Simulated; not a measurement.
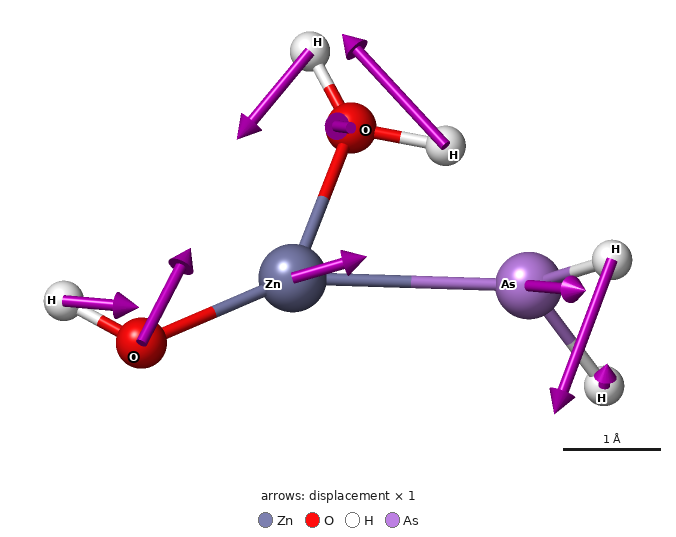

A relaxation of ZnAsH$_{5}$O$_{2}$ (started from a transition state, displaced along its imaginary mode). The starting structure is drawn; purple arrows show the displacements, at their true length. The two geometries are superimposed by the best rigid fit.

The picture is a ball-and-stick view, seen at a tilt.

Computed with RKS PBE0-D4/def2-TZVP. (force threshold 0.005 eV/Å; at most 200 steps)

Question: What did the optimiser do to the structure, and how much energy did it gain?

Answer: After 46 accepted moves (56 points after the start) the energy has fallen by 1.381 eV. The largest force component goes from 2.4 to 0.0043 eV/Å. The line search rejected the trial steps at points 8, 11, 14, 18, 23, 30, 33, 39 and more of the run, counted from 0. The atom that moves furthest after the best rigid fit is an H atom (1.74 Å). Largest moves by element: H 1.74 Å, O 1.23 Å, As 0.94 Å, Zn 0.81 Å. Some distances before and after: As–H 1.924 → 4.310 Å, O–Zn 2.014 → 2.239 Å, As–Zn 2.453 → 2.367 Å, H–O 1.006 → 0.960 Å. Bond angles that change, for instance: O–Zn–O 136.8° → 76.4°, Zn–O–H 134.9° → 83.5°, O–Zn–As 72.9° → 117.1°. Among other motions, groups turn about O–Zn by about 160°.

Run time: the PBE0-D4/def2-TZVP run behind this (9 atoms in its input) took 4.5 min on 8 threads of Intel Xeon at 2.5 GHz. Launch command: `dft run in.yaml --threads 8 --pin off --events-out ev --progress --plain --max-ram 19148MiB`. The host was shared with other jobs. The program was a development build.
